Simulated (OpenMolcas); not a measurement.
Run report: BF, excited-state calculation (part 1 of 3)

BF (13768-60-0), SMILES [B]F, computed with MC-PDFT (tLSDA)/ANO-RCC-VDZP, DKH2 (OpenMolcas 26.06).

The geometry comes from this level: PBE0-D4/def2-TZVP.

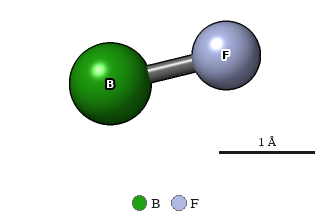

**Figure 1.** The structure as given in the input (ball-and-stick view, seen at an oblique angle).

### Input file
```
&GATEWAY
 COORD=input.xyz
 BASIS=ANO-RCC-VDZP
 GROUP=NoSym

&SEWARD
 GRIDINPUT
 Grid=UltraFine
 End of Grid

&RASSCF
 FILEORB=$CurrDir/step2.RasOrb
 SPIN=1
 NACTEL=10 0 0
 INACTIVE=2
 RAS2=8
 CIROOT=5 5 1
 ORBLISTING=NoCore

&MCPDFT
 KSDFT=T:LSDA
```

### File input.xyz
```
2

B      0.000000     0.000000    -0.009350
F      0.000000     0.000000     1.253740
```

Run on 1 thread of Intel Xeon @ 2.50GHz (Skylake/Cascade Lake), 176 GiB of memory available, shared host.

Run as:
```bash
export MOLCAS_MEM=1860
pymolcas step9.input > step9.log
```

### Output
```
--- Start Module: gateway ---

                                              &GATEWAY

                       available to each process: 1.9 GB of memory, 1 thread

++    Symmetry information:
      ---------------------

                    Character Table for C1

                             E
                    a        1  x, y, xy, Rz, z, xz, Ry, yz, Rx, I
--

++    Basis set information:
      ----------------------

      Basis set label: B.ANO-RCC...3S2P1D.

      Electronic valence basis set:
      ------------------
      Associated Effective Charge   5.000000 au
      Associated Actual Charge      5.000000 au
      Nuclear Model: Point charge

      Shell  nPrim  nBasis  Cartesian Spherical Contaminant
         s      14       3        X
         p       9       2        X
         d       5       1                 X

      Basis set label: F.ANO-RCC...3S2P1D.

      Electronic valence basis set:
      ------------------
      Associated Effective Charge   9.000000 au
      Associated Actual Charge      9.000000 au
      Nuclear Model: Point charge

      Shell  nPrim  nBasis  Cartesian Spherical Contaminant
         s      14       3        X
         p       9       2        X
         d       4       1                 X
--

++    Molecular structure info:
      -------------------------

                    ************************************************
                    **** Cartesian Coordinates / bohr, angstrom ****
                    ************************************************

     Center  Label                x              y              z                     x              y              z
        1      B1               0.000000       0.000000      -0.017669              0.000000       0.000000      -0.009350
        2      F2               0.000000       0.000000       2.369225              0.000000       0.000000       1.253740
--

            Nuclear Potential Energy             18.85295147 au

--- Stop Module: gateway /rc=_RC_ALL_IS_WELL_ ---

--- Start Module: seward ---

                                              &SEWARD

                       available to each process: 1.9 GB of memory, 1 thread

               SEWARD will generate:
                  Multipole Moment integrals up to order  2
                  Kinetic Energy integrals
                  Nuclear Attraction integrals (point charge)
                  One-Electron Hamiltonian integrals
                  Velocity integrals
                  Relativistic Douglas-Kroll-Hess integrals:
                    - Parametrization         : EXP
                    - DKH order of Hamiltonian: 2
                    - DKH order of Properties : 0
                         - multipole moment operators
                         - electric potential operators
                         - contact operators
                  Orbital angular momentum around (  0.0000   0.0000   1.4935 )
                  Velocity quadrupole around (  0.0000   0.0000   1.4935 )
                  Atomic mean-field integrals
                  Two-Electron Repulsion integrals

                   Integrals are discarded if absolute value <: 1.00E-14
                   Integral cutoff threshold is set to       <: 1.00E-16

            Nuclear Potential Energy             18.85295147 au

      Basis set specifications :
      Symmetry species         a
      Basis functions           28

--- Stop Module: seward /rc=_RC_ALL_IS_WELL_ ---
--- Module seward spent 1 second ---

--- Start Module: rasscf ---

                                              &RASSCF

                       available to each process: 1.9 GB of memory, 1 thread

      Header of the ONEINT file:
      --------------------------

      OrdInt status: non-squared

      Cartesian coordinates in angstrom:
      -----------------------------------------------------
      No.  Label        X            Y            Z
      -----------------------------------------------------
       1   B1         0.00000000   0.00000000  -0.00935000
       2   F2         0.00000000   0.00000000   1.25374000
      -----------------------------------------------------
      Nuclear repulsion energy =   18.85295147

++    Wave function specifications:
      -----------------------------

      Number of closed shell electrons           4
      Number of electrons in active shells      10
      Max number of holes in RAS1 space          0
      Max nr of electrons in RAS3 space          0
      Number of inactive orbitals                2
      Number of active orbitals                  8
      Number of secondary orbitals              18
      Spin quantum number                      0.0
      State symmetry                             1
--

++    Orbital specifications:
      -----------------------

      Symmetry species                           1
                                                 a
      Frozen orbitals                            0
      Inactive orbitals                          2
      Active orbitals                            8
      RAS1 orbitals                              0
      RAS2 orbitals                              8
      RAS3 orbitals                              0
      Secondary orbitals                        18
      Deleted orbitals                           0
      Number of basis functions                 28
--

++    CI expansion specifications:
      ----------------------------

      Number of CSFs                          1176
      Number of spin combinations             1596
      Number of determinants                  3136
      Number of root(s) required                 5
      Root chosen for geometry opt.              5
      CI roots used                              1     2     3     4     5
      weights                                0.200 0.200 0.200 0.200 0.200
      highest root included in the CI            5
      max. size of the explicit Hamiltonian    200
--

++    Optimization specifications:
      ----------------------------

      RASSCF algorithm: Conventional
      Maximum number of macro iterations       200
      Maximum number of SX iterations          100
      Threshold for RASSCF energy            1.000E-08
      Threshold for max MO rotation          1.000E-01
      Threshold for max BLB element          1.000E-04
      Level shift parameter                  5.000E-01
      Make Quasi-Newton update
--

      The MO-coefficients are taken from the file:
      step2.RasOrb
      Title: RASSCF average (pseudo-natural) orbitals

      Total molecular charge    0.00

      ************************************************************************************************************************
      *                                            Wave function control section                                             *
      ************************************************************************************************************************

                                         RASSCF iterations: Energy and convergence statistics
                                         ----------------------------------------------------

          iter iter root      energy       change     param      element    value   shift minimum  type update hh:mm:ss
 Nr of preliminary CI iterations:   5
        1   1    5    0  -124.03145294    0.00E+00  -2.88E-04    1  10 1 -5.02E-05   0.06   0.00    SX    NO    0:00:00
        2   1    4    0  -124.03145295   -1.08E-08* -4.95E-05    3  23 1 -1.14E-05   0.06   0.00    SX    NO    0:00:00
        3   1    4    0  -124.03145295   -5.74E-10  -1.17E-05    4  23 1  3.11E-06   0.06   0.00    SX    NO    0:00:00
        4   6    5    0  -124.03145392   -9.65E-07* -2.77E-04    1  10 1  4.43E-05   0.06   0.00    SX    NO    0:00:00
        5   3    4    0  -124.03145392   -7.44E-09  -8.99E-05    4  11 1 -6.62E-06   0.06   1.39    QN   YES    0:00:00
      Convergence after  5 iterations
        6   1    4    0  -124.03145392   -7.87E-10  -8.99E-05    7  22 1  4.33E-06   0.06   1.39    QN   YES    0:00:00

      ************************************************************************************************************************
                                                      Wave function printout:
                       occupation of active orbitals, and spin coupling of open shells (u,d: Spin up or down)
      ************************************************************************************************************************

      Note: transformation to natural orbitals
      has been made, which may change the order of the CSFs.

      printout of CI-coefficients larger than  0.05 for root  1
      energy=    -124.306077
      conf/sym  11111111     Coeff  Weight
             1  22222000   0.96776 0.93655
             3  22220200  -0.12889 0.01661
             6  22220020  -0.12889 0.01661
           245  20222002  -0.05149 0.00265
           291  22uu2dd0  -0.05179 0.00268

      printout of CI-coefficients larger than  0.05 for root  2
      energy=    -124.041024
      conf/sym  11111111     Coeff  Weight
             2  2222ud00   0.72989 0.53274
             4  2222u0d0  -0.64706 0.41868
             8  22220u0d  -0.06887 0.00474
             9  222200ud   0.06106 0.00373

      printout of CI-coefficients larger than  0.05 for root  3
      energy=    -124.041024
      conf/sym  11111111     Coeff  Weight
             2  2222ud00  -0.64706 0.41868
             4  2222u0d0  -0.72989 0.53274
             8  22220u0d   0.06106 0.00373
             9  222200ud   0.06887 0.00474

      printout of CI-coefficients larger than  0.05 for root  4
      energy=    -123.884572
      conf/sym  11111111     Coeff  Weight
             3  22220200  -0.20370 0.04149
             5  22220ud0   0.55886 0.31232
             6  22220020   0.20370 0.04149
            11  222u2d00   0.46330 0.21465
            13  222u20d0   0.21384 0.04573
            18  222u0d20   0.09872 0.00975
            21  222uud0d  -0.05172 0.00268
            31  22u22d00   0.21384 0.04573
            33  22u220d0  -0.46330 0.21465
            36  22u202d0   0.09872 0.00975
            45  22u2u0dd   0.05172 0.00268
            92  22202ud0  -0.07788 0.00607
           111  22ud2200   0.07372 0.00543
           114  22ud2020   0.07372 0.00543
           116  22ud0220  -0.05326 0.00284
           172  22022ud0  -0.07788 0.00607

      printout of CI-coefficients larger than  0.05 for root  5
      energy=    -123.884572
      conf/sym  11111111     Coeff  Weight
             3  22220200   0.39517 0.15616
             5  22220ud0   0.28808 0.08299
             6  22220020  -0.39517 0.15616
            11  222u2d00   0.21384 0.04573
            13  222u20d0  -0.46330 0.21465
            16  222u02d0   0.09872 0.00975
            25  222uu0dd   0.05172 0.00268
            31  22u22d00  -0.46330 0.21465
            33  22u220d0  -0.21384 0.04573
            38  22u20d20  -0.09872 0.00975
            41  22u2ud0d   0.05172 0.00268
            94  22202020   0.10720 0.01149
           171  22022200  -0.10720 0.01149

      Natural orbitals and occupation numbers for root  1
      sym 1:   1.999661   1.982370   1.985290   1.985290   1.919970   0.053461   0.053461   0.020497

      Natural orbitals and occupation numbers for root  2
      sym 1:   1.999035   1.971090   1.988086   1.981125   1.003138   1.010326   0.023965   0.023234

      Natural orbitals and occupation numbers for root  3
      sym 1:   1.999035   1.971090   1.981125   1.988086   1.003138   0.023965   1.010326   0.023234

      Natural orbitals and occupation numbers for root  4
      sym 1:   1.998893   1.980879   1.684345   1.684345   1.131971   0.752227   0.752227   0.015113

      Natural orbitals and occupation numbers for root  5
      sym 1:   1.998893   1.980879   1.684345   1.684345   1.131972   0.752226   0.752226   0.015113

      ************************************************************************************************************************
      *                                                    Final results                                                     *
      ************************************************************************************************************************

++    Final optimization conditions:
      ------------------------------

      Average CI energy                            -124.03145392
      RASSCF energy for state  5                   -123.88457225
      Super-CI energy                                -0.00000000
      RASSCF energy change                            0.00000000
      Max change in MO coefficients               9.035E-05
      Max non-diagonal density matrix element    -8.992E-05
      Maximum BLB matrix element                  4.329E-06
      (orbital pair   7,  22 in symmetry   1)
      Norm of electronic gradient            1.206E-01
--

      Final state energy(ies):
      ------------------------

::    RASSCF root number  1 Total energy:   -124.30607661
::    RASSCF root number  2 Total energy:   -124.04102425
::    RASSCF root number  3 Total energy:   -124.04102425
::    RASSCF root number  4 Total energy:   -123.88457225
::    RASSCF root number  5 Total energy:   -123.88457225

++    Molecular orbitals:
      -------------------

      Pseudonatural active orbitals and approximate occupation numbers

      Molecular orbitals for symmetry species 1: a

      Orbital                 1         2         3         4         5         6         7         8         9        10
      Energy           -26.4433   -7.6723   -1.6812   -0.9681   -0.7518   -0.7518   -0.2736    0.0513    0.0513    0.7640
      Occ. No.           2.0000    2.0000    1.9990    1.9738    1.8640    1.8640    1.2353    0.5191    0.5191    0.0257
```

Run time: the OpenMolcas run behind this (2 atoms in its input) took 8.7 s on one thread of Intel Xeon Platinum 8259CL (Skylake/Cascade Lake). The machine was shared with other jobs, which can slow a run.
